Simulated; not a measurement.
## Run report: AlN$_{2}$H$_{6}$SF, geometry relaxation

The run: geometry relaxation of AlN$_{2}$H$_{6}$SF. Method and program: RKS PBE-D4/def2-SVP.

The input holds or restrains some coordinates. It belongs to a series of runs on one base structure; here: pulled along the bonds that form and break, towards end B. Figures and captions count atoms from 1; the log counts them from 0 in places.

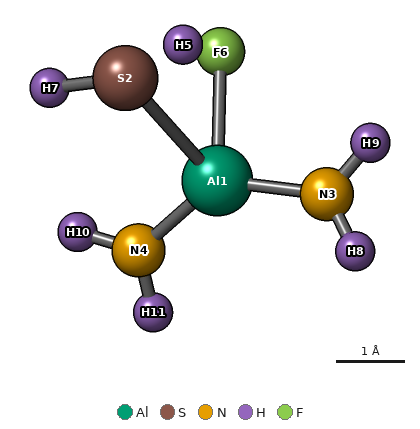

**Figure 1.** The starting structure (ball-and-stick view, seen at a tilt; atoms are numbered from 1 in the order of the input). Sticks mark near contacts. Bond lengths as drawn: Al–F 2.11 Å, Al–N 1.77 Å, Al–S 2.64 Å, H–N 1.01 Å and H–S 1.33 Å.

The input:
```yaml
crystal:
  periodic: [false, false, false]
  atoms:
    - { symbol: Al, position_ang: [-0.1501, -0.2992, -0.0385] }
    - { symbol: S, position_ang: [1.7944, 1.4747, 0.1569] }
    - { symbol: "N", position_ang: [0.4449, -1.6632, -0.9899] }
    - { symbol: "N", position_ang: [-1.1675, -0.1025, 1.3971] }
    - { symbol: H, position_ang: [0.4361, 1.4595, -1.0089] }
    - { symbol: F, position_ang: [-0.6241, 1.1589, -1.4917] }
    - { symbol: H, position_ang: [1.0874, 2.2532, 0.9737] }
    - { symbol: H, position_ang: [0.6045, -2.6078, -0.6739] }
    - { symbol: H, position_ang: [0.7376, -1.5895, -1.9551] }
    - { symbol: H, position_ang: [-1.461, 0.769, 1.8182] }
    - { symbol: H, position_ang: [-1.7024, -0.853, 1.8121] }
basis:
  gaussian: { orbitals: def2-SVP }
hamiltonian:
  xc: pbe
  dispersion: d4
relax:
  f_tol: 0.15
  max_steps: 25
  restrain:
    - { distance: [0, 5], at: 1.78, k: 30.0 }
    - { distance: [4, 1], at: 1.36, k: 30.0 }
    - { distance: [0, 1], at: 3.56, k: 30.0 }
    - { distance: [4, 5], at: 2.18, k: 30.0 }
```

Command:
```bash
dft run input.yaml --threads 2 --pin off --max-ram 3072MiB --backend cpu --events-out ev --progress --plain --runs-dir out
```

Output:
```
The last accepted step is kept in [file] (removed where the run ends without a failure and the disk answers)
Engine: dft, x86_64-unknown-linux-gnu
Functional definition: PBE
  parameter kappa = 0.804
  parameter beta = 0.06672455060314922
  exchange = pbe_x(kappa = kappa, mu = beta*pi^2/3)
  correlation = pbe_c(beta = beta)
1238 factors; their error is unknown
mean field evaluation 1: about -23187.9403 eV, gradient 9.4e1 eV
mean field evaluation 2: about -23092.4835 eV, gradient 1.8e2 eV
mean field evaluation 4: about -23204.2688 eV, gradient 2.1e1 eV
mean field evaluation 8: about -23205.5246 eV, gradient 1.8e-1 eV
mean field evaluation 16: about -23205.4561 eV, gradient 2.2e-3 eV
mean field -23205.45611061 eV, -852.7847828419 hartree, gradient 2.8e-5 eV, S^2 0.000000; 0 other end points of the search recorded, 0 dependent functions left out
the calculation of the forces begins
reference -23205.45615138 eV, -852.7847843401 hartree; 29, 29 occupied and 79, 79 virtual orbitals, 1238 factors
relax step   1: F+E_penalty+E_count = -23205.68006860 eV  Δ(F+E_penalty+E_count) = +0.000e0 eV  max|allowed force component| = 1.818e0 eV/Å  E_restraint = 31.46179522 eV  max|allowed force component, restraints' pulls added| = 3.553e1 eV/Å  Δτ_max = 0.0000 Å  (30 SCF iters, accepted)
  distance Al 0 - F 5 = 2.1125 Å
  distance H 4 - S 1 = 1.7901 Å
  distance Al 0 - S 1 = 2.6393 Å
  distance H 4 - F 5 = 1.2031 Å
these checks for a lower state are left out or cut short: starts, cluster_reference, orbital_swaps, neighbouring_geometries, increment
1238 factors; their error is unknown
mean field -23205.36763845 eV, -852.7815315498 hartree, gradient 2.5e-5 eV, S^2 0.000000; 0 other end points of the search recorded, 0 dependent functions left out
[... from here on the field's lines of each further geometry are left out, up to the last ...]
relax step   2: F+E_penalty+E_count = -23205.58680545 eV  Δ(F+E_penalty+E_count) = +9.326e-2 eV  max|allowed force component| = 2.657e0 eV/Å  E_restraint = 15.19949261 eV  max|allowed force component, restraints' pulls added| = 2.546e1 eV/Å  Δτ_max = 0.1976 Å  (34 SCF iters, accepted)
relax step   3: F+E_penalty+E_count = -23205.89439620 eV  Δ(F+E_penalty+E_count) = -3.076e-1 eV  max|allowed force component| = 2.781e0 eV/Å  E_restraint = 5.35730454 eV  max|allowed force component, restraints' pulls added| = 1.379e1 eV/Å  Δτ_max = 0.1949 Å  (35 SCF iters, accepted)
relax step   4: F+E_penalty+E_count = -23206.18244938 eV  Δ(F+E_penalty+E_count) = -2.881e-1 eV  max|allowed force component| = 1.855e0 eV/Å  E_restraint = 0.43178624 eV  max|allowed force component, restraints' pulls added| = 3.339e0 eV/Å  Δτ_max = 0.1946 Å  (34 SCF iters, accepted)
relax step   5: F+E_penalty+E_count = -23206.29275996 eV  Δ(F+E_penalty+E_count) = -1.103e-1 eV  max|allowed force component| = 1.311e0 eV/Å  E_restraint = 0.02878546 eV  max|allowed force component, restraints' pulls added| = 4.907e-1 eV/Å  Δτ_max = 0.1944 Å  (28 SCF iters, accepted)
relax step   6: F+E_penalty+E_count = -23206.37435276 eV  Δ(F+E_penalty+E_count) = -8.159e-2 eV  max|allowed force component| = 7.742e-1 eV/Å  E_restraint = 0.02124352 eV  max|allowed force component, restraints' pulls added| = 4.492e-1 eV/Å  Δτ_max = 0.2000 Å  (28 SCF iters, accepted)
relax step   7: F+E_penalty+E_count = -23206.40597544 eV  Δ(F+E_penalty+E_count) = -3.162e-2 eV  max|allowed force component| = 8.488e-1 eV/Å  E_restraint = 0.01421696 eV  max|allowed force component, restraints' pulls added| = 5.723e-1 eV/Å  Δτ_max = 0.1536 Å  (28 SCF iters, accepted)
relax step   8: F+E_penalty+E_count = -23206.44557021 eV  Δ(F+E_penalty+E_count) = -3.959e-2 eV  max|allowed force component| = 9.264e-1 eV/Å  E_restraint = 0.02013763 eV  max|allowed force component, restraints' pulls added| = 1.910e-1 eV/Å  Δτ_max = 0.1225 Å  (29 SCF iters, accepted)
the calculation of the forces begins
reference -23206.24919875 eV, -852.8139282933 hartree; 29, 29 occupied and 79, 79 virtual orbitals, 1238 factors
relax step   9: F+E_penalty+E_count = -23206.45078166 eV  Δ(F+E_penalty+E_count) = -5.211e-3 eV  max|allowed force component| = 9.591e-1 eV/Å  E_restraint = 0.01989870 eV  max|allowed force component, restraints' pulls added| = 6.709e-2 eV/Å  Δτ_max = 0.0776 Å  (28 SCF iters, accepted)
  distance Al 0 - F 5 = 1.7443 Å
  distance H 4 - S 1 = 1.3627 Å
  distance Al 0 - S 1 = 3.5540 Å
  distance H 4 - F 5 = 2.1777 Å
1238 factors; their error is unknown
mean field evaluation 96: about -23206.2492 eV, gradient 9.1e-4 eV
```

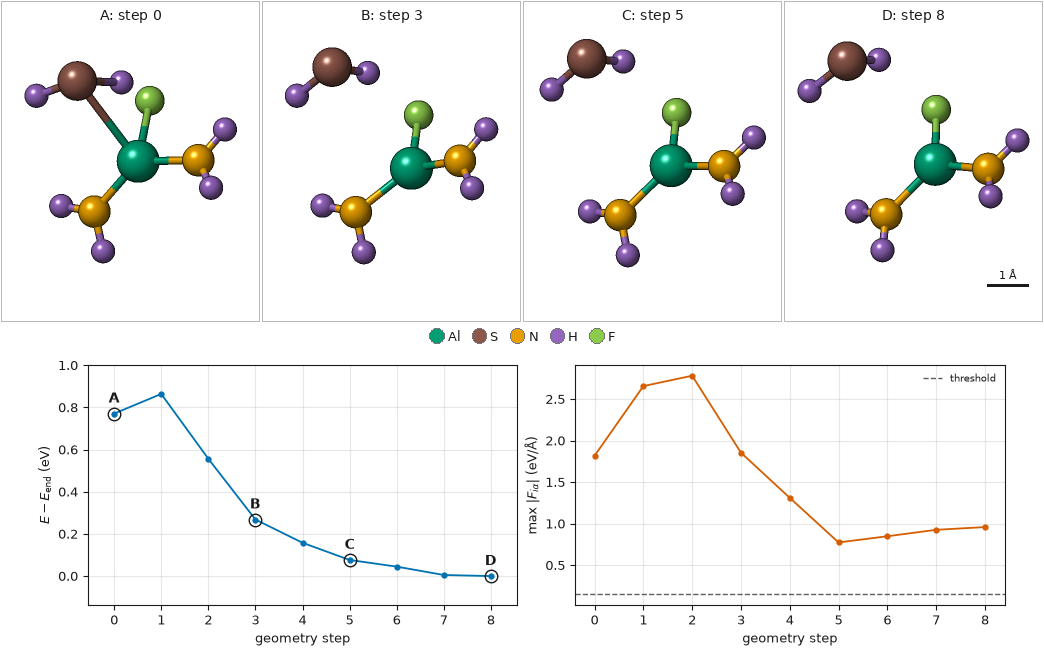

**Figure 2.** Frames of the restrained relaxation (ball-and-stick view, seen at a tilt) above the curves, on which the letters mark them (the first geometry is step 0 here and step 1 in the log).

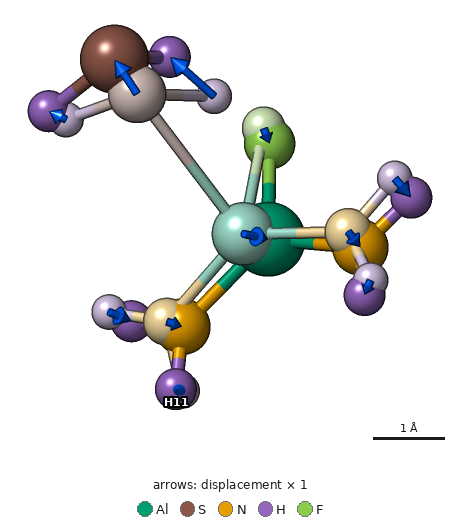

**Figure 3.** Start (faint) and end (solid) with the displacements as blue arrows, at true length (ball-and-stick view, seen at a tilt). The two geometries are laid on each other by the best rigid fit. The atom that moves furthest after the best rigid fit is H5 (0.88 Å). By element the largest moves are H 0.88 Å, S 0.60 Å, Al 0.50 Å, N 0.29 Å, F 0.24 Å. Distances before and after: Al1–S2 2.639 → 3.554 Å, S2–H5 1.790 → 1.363 Å, Al1–F6 2.112 → 1.744 Å, S2–H7 1.332 → 1.362 Å. New bonds form: S2–H5 (1.79 → 1.36 Å). Among the angles that change: N3–Al1–F6 103.8° → 117.3°, N3–Al1–N4 135.7° → 125.6°, N4–Al1–F6 110.6° → 116.7°. Over 8 geometry steps the energy falls by 0.771 eV. The largest force component goes from 1.8 to 0.96 eV/Å. (Atoms are counted from 1 in the order of the input.)

```
mean field -23206.24915619 eV, -852.8139267293 hartree, gradient 2.4e-5 eV, S^2 0.000000; 1 other end points of the search recorded, 0 dependent functions left out
the calculation of the forces begins
reference -23206.24919875 eV, -852.8139282933 hartree; 29, 29 occupied and 79, 79 virtual orbitals, 1238 factors
Total energy: -23206.45082421 eV, -852.8213378925 hartree
Atom 0 at    -0.536283    -0.387792    -0.349728 Å, force     0.035239     0.959143    -0.681689 eV/Å
Atom 1 at     2.062496     1.993146     0.106901 Å, force    -0.065690    -0.118670     0.047554 eV/Å
Atom 2 at     0.204782    -1.852812    -1.021876 Å, force    -0.010150     0.009098     0.011254 eV/Å
Atom 3 at    -1.276297    -0.249861     1.256722 Å, force    -0.031374     0.025201     0.067087 eV/Å
Atom 4 at     1.037054     2.075238    -0.786771 Å, force    -0.119271    -0.034732    -0.082847 eV/Å
Atom 5 at    -0.730532     0.973654    -1.422640 Å, force     0.155439    -0.809566     0.690763 eV/Å
Atom 6 at     1.260431     2.434887     1.114793 Å, force     0.005449    -0.015260    -0.003874 eV/Å
Atom 7 at     0.470026    -2.683063    -0.490749 Å, force    -0.003116    -0.007803     0.001507 eV/Å
Atom 8 at     0.562529    -1.916801    -1.976140 Å, force     0.009225     0.002699     0.000423 eV/Å
Atom 9 at    -1.730256     0.596829     1.603866 Å, force    -0.002862    -0.008600    -0.024804 eV/Å
Atom 10 at    -1.324149    -0.983325     1.965620 Å, force     0.027110    -0.001509    -0.025375 eV/Å
Dipole moment:    -0.092315    -0.283332     0.363978 e Å
```

Trajectory as extended XYZ (Å, eV, eV/Å), 9 frames, from step=1 to step=9:
```
11
Properties=species:S:1:pos:R:3:forces:R:3 step=1 energy=-23205.68007
Al   -0.1501   -0.2992   -0.0385    0.5209   1.8176  -0.7603
S     1.7944    1.4747    0.1569   -1.0612  -1.2074  -1.2492
N     0.4449   -1.6632   -0.9899   -0.2682   0.0266   0.2133
N    -1.1675   -0.1025    1.3971    0.1164  -0.3206  -0.2129
H     0.4361    1.4595   -1.0089   -0.0821   0.3953  -0.0877
F    -0.6241    1.1589   -1.4917    1.3378  -0.9076   1.4660
H     1.0874    2.2532    0.9737   -0.4356   0.5110   0.5441
H     0.6045   -2.6078   -0.6739    0.0831  -0.4863   0.2817
H     0.7376   -1.5895   -1.9551    0.0530   0.1536  -0.4569
H    -1.4610    0.7690    1.8182    0.0320   0.4496   0.1012
H    -1.7024   -0.8530    1.8121   -0.2962  -0.4317   0.1606
11
Properties=species:S:1:pos:R:3:forces:R:3 step=2 energy=-23205.58680
Al   -0.2979   -0.3533   -0.1072    0.0825   2.6565  -1.8070
S     1.8697    1.5956    0.1100   -1.7472  -0.8325  -1.4374
N     0.4425   -1.6711   -0.9942   -0.1753  -0.2462   0.1649
N    -1.1733   -0.1084    1.4000    0.0599  -0.1608   0.0075
H     0.6031    1.4944   -0.9093    0.9804   0.3625   0.6925
F    -0.7059    1.0726   -1.4814    1.1024  -1.5348   1.8943
H     1.0841    2.2574    0.9782   -0.1917   0.2970   0.3423
H     0.6065   -2.6129   -0.6713    0.1480  -0.4733   0.2429
H     0.7380   -1.5896   -1.9594    0.0199   0.1286  -0.3987
H    -1.4600    0.7719    1.8175    0.0370   0.2641  -0.0402
H    -1.7070   -0.8564    1.8172   -0.3160  -0.4610   0.3389
11
Properties=species:S:1:pos:R:3:forces:R:3 step=3 energy=-23205.89440
Al   -0.4204   -0.3863   -0.1733   -0.3040   2.7814  -2.1117
S     1.9261    1.6781    0.0846   -1.5849  -0.3892  -0.9374
N     0.4416   -1.6740   -0.9941   -0.1160  -0.3207   0.1482
N    -1.1729   -0.1105    1.4001    0.0424  -0.2636   0.0458
H     0.7704    1.5534   -0.8286    1.0592   0.2828   0.6008
F    -0.8066    0.9716   -1.4754    0.8604  -1.7307   1.9367
H     1.0841    2.2590    0.9804    0.0974   0.1012   0.1487
H     0.6081   -2.6166   -0.6684    0.1723  -0.3712   0.2047
H     0.7376   -1.5886   -1.9621   -0.0308   0.0838  -0.2773
H    -1.4596    0.7738    1.8158    0.0176   0.1552  -0.1336
H    -1.7085   -0.8599    1.8209   -0.2135  -0.3290   0.3750
11
Properties=species:S:1:pos:R:3:forces:R:3 step=4 energy=-23206.18245
Al   -0.5752   -0.4270   -0.2556    0.0827   1.8546  -1.1636
S     2.0016    1.7796    0.0736   -0.6490   0.0183   0.1990
N     0.4348   -1.6799   -0.9923   -0.2513  -0.1813   0.1411
N    -1.1743   -0.1191    1.3972   -0.0169  -0.4146  -0.1469
H     0.9357    1.6410   -0.7751    0.0678   0.0323  -0.3075
F    -0.8950    0.8508   -1.4481    0.4062  -0.9560   1.0646
H     1.0950    2.2597    0.9863    0.3775  -0.0318   0.0154
H     0.6135   -2.6231   -0.6622    0.1498  -0.1919   0.1425
H     0.7340   -1.5886   -1.9641   -0.0831   0.0039  -0.0872
H    -1.4595    0.7729    1.8069   -0.0050   0.0173  -0.2309
H    -1.7109   -0.8662    1.8332   -0.0788  -0.1509   0.3736
11
Properties=species:S:1:pos:R:3:forces:R:3 step=5 energy=-23206.29276
Al   -0.6176   -0.4416   -0.2825    0.3137   1.3114  -0.6781
S     2.0354    1.8815    0.0697   -0.2458  -0.0263   0.2242
N     0.3779   -1.7281   -0.9902   -0.2227  -0.2127   0.1063
N    -1.2027   -0.1667    1.3835   -0.1486  -0.4907  -0.0885
H     1.0285    1.7969   -0.8447   -0.1386   0.0318  -0.1010
F    -0.8654    0.8514   -1.4233    0.2028  -0.6239   0.6585
H     1.1505    2.2958    1.0326    0.1905  -0.0635  -0.1650
H     0.6076   -2.6517   -0.6212    0.0529   0.0638   0.0288
H     0.6864   -1.6447   -1.9621   -0.0650  -0.0606   0.0123
H    -1.5015    0.7299    1.7736   -0.0355  -0.0056  -0.1736
H    -1.6993   -0.9227    1.8647    0.0962   0.0764   0.1761
11
Properties=species:S:1:pos:R:3:forces:R:3 step=6 energy=-23206.37435
Al   -0.5010   -0.3863   -0.2595   -0.1267   0.7503  -0.7133
S     2.0886    2.0266    0.0675   -0.0328  -0.2195  -0.0280
N     0.3193   -1.7941   -0.9860   -0.1476   0.1130  -0.0651
N    -1.2254   -0.2196    1.3704   -0.1207  -0.1348  -0.0550
H     1.0752    1.9245   -0.8379   -0.1479   0.0330  -0.1141
F    -0.7760    0.8999   -1.4054    0.3488  -0.6242   0.7742
H     1.2208    2.4323    1.0282   -0.0597   0.0601   0.0981
H     0.5324   -2.7050   -0.5768    0.0432   0.0844   0.0320
H     0.5506   -1.7893   -1.9878   -0.0530  -0.0369   0.2534
H    -1.6496    0.6429    1.7371    0.1193  -0.2506  -0.1788
H    -1.6351   -1.0319    1.8502    0.1771   0.2253  -0.0032
11
Properties=species:S:1:pos:R:3:forces:R:3 step=7 energy=-23206.40598
Al   -0.5265   -0.3905   -0.3207    0.1371   0.7989  -0.6217
S     2.0639    2.0150    0.1286   -0.1422  -0.1542  -0.1250
N     0.2541   -1.8469   -1.0035   -0.1180   0.0727  -0.0219
N    -1.2073   -0.2176    1.3269   -0.2181  -0.4044   0.0842
H     1.0649    2.0351   -0.8075   -0.0072  -0.0262   0.0177
F    -0.7095    0.9411   -1.4426    0.1590  -0.8488   0.8326
H     1.2179    2.4828    1.0828   -0.0413   0.0190   0.0632
H     0.5340   -2.7111   -0.5269   -0.0686   0.2413  -0.0912
H     0.4740   -1.9009   -2.0060   -0.0154  -0.0330   0.2537
H    -1.6759    0.6301    1.6701    0.1064  -0.2376  -0.0904
H    -1.4895   -1.0368    1.8988    0.2082   0.5723  -0.3011
11
Properties=species:S:1:pos:R:3:forces:R:3 step=8 energy=-23206.44557
Al   -0.5304   -0.3978   -0.3400    0.0199   0.9264  -0.6596
S     2.0546    1.9961    0.1235   -0.0496  -0.1303   0.0278
N     0.1998   -1.8644   -1.0246    0.0013   0.0292  -0.0163
N    -1.2893   -0.2626    1.2598    0.0704   0.1296  -0.1910
H     1.0517    2.0797   -0.7954   -0.1189  -0.0395  -0.0742
F    -0.7200    0.9701   -1.4052    0.1602  -0.8066   0.6701
H     1.2399    2.4747    1.1027   -0.0078  -0.0029   0.0138
H     0.5003   -2.6851   -0.4978   -0.0084  -0.0084   0.0203
H     0.5340   -1.9278   -1.9882   -0.0066   0.0113   0.0213
H    -1.6574    0.6209    1.6150   -0.0476  -0.0434   0.0640
H    -1.3833   -1.0037    1.9501   -0.0128  -0.0654   0.1238
11
Properties=species:S:1:pos:R:3:forces:R:3 step=9 energy=-23206.45078
Al   -0.5363   -0.3878   -0.3497    0.0352   0.9591  -0.6817
S     2.0625    1.9931    0.1069   -0.0657  -0.1187   0.0476
N     0.2048   -1.8528   -1.0219   -0.0101   0.0091   0.0113
N    -1.2763   -0.2499    1.2567   -0.0314   0.0252   0.0671
H     1.0371    2.0752   -0.7868   -0.1193  -0.0347  -0.0828
F    -0.7305    0.9737   -1.4226    0.1554  -0.8096   0.6908
H     1.2604    2.4349    1.1148    0.0054  -0.0153  -0.0039
H     0.4700   -2.6831   -0.4907   -0.0031  -0.0078   0.0015
H     0.5625   -1.9168   -1.9761    0.0092   0.0027   0.0004
H    -1.7303    0.5968    1.6039   -0.0029  -0.0086  -0.0248
H    -1.3241   -0.9833    1.9656    0.0271  -0.0015  -0.0254
```

Results in brief:

```json
{"quantity": "outcome", "value": "converged under the restraints of the input"}
{"quantity": "total energy", "value": "−23206.4508 eV"}
{"quantity": "mean-field energy", "value": "−23206.2492 eV"}
{"quantity": "largest force (length of the vector) at the end, held atoms and coordinates included", "value": "1.177 eV/Å"}
{"quantity": "hardware", "value": "2 threads of AMD EPYC (Zen 5), 16 GiB of memory available, shared host"}
{"quantity": "wall time", "value": "8.2 s (CPU time 16 s)"}
{"quantity": "peak memory", "value": "0.17 GiB"}
```
